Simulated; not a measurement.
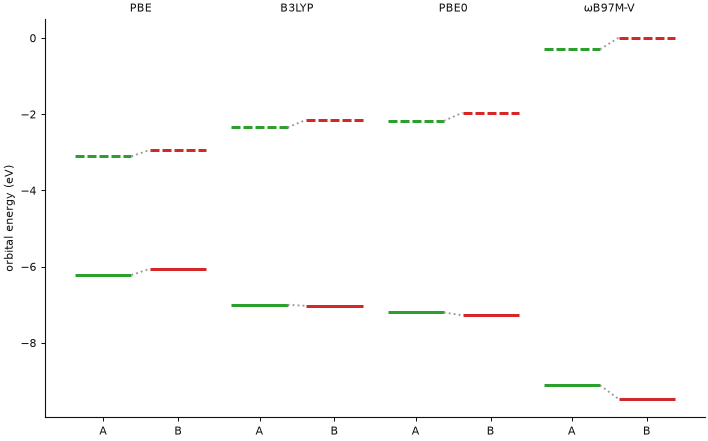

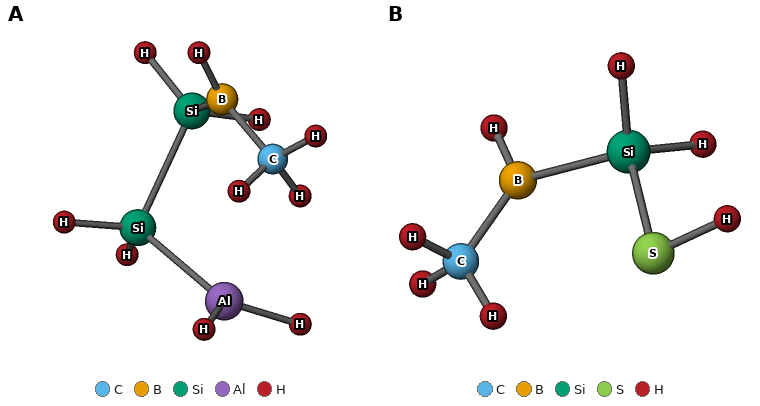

One change: A, CH₁₀AlBSi₂ (SMILES CB[SiH2][SiH2][AlH2]), becomes B, CH₇BSSi (SMILES CB[SiH2]S). AlSiH₄ (bound through Si) on Si is replaced by SH. HOMO (solid) and LUMO (dashed) computed in def2-TZVPP at PBE0-D4/def2-TZVP geometries, both minima by their frequencies, gas phase. Empty levels above zero depend strongly on the basis.

What does the change do to HOMO and LUMO?

PBE: the HOMO rises by 0.17 eV, the LUMO rises by 0.17 eV, and the separation goes from 3.12 to 3.12 eV. B3LYP: the HOMO falls by 0.03 eV, the LUMO rises by 0.20 eV, and the separation goes from 4.65 to 4.89 eV. PBE0: the HOMO falls by 0.08 eV, the LUMO rises by 0.22 eV, and the separation goes from 5.03 to 5.32 eV. ωB97M-V: the HOMO falls by 0.37 eV, the LUMO rises by 0.31 eV, and the separation goes from 8.82 to 9.49 eV.

Do the functionals agree on the effect?

Not on every direction; the HOMO shift lies between −0.37 and 0.17 eV and the LUMO shift between 0.17 and 0.31 eV, while the separations themselves differ by up to 6.4 eV between functionals.

Caveats: one conformer of each flexible molecule.
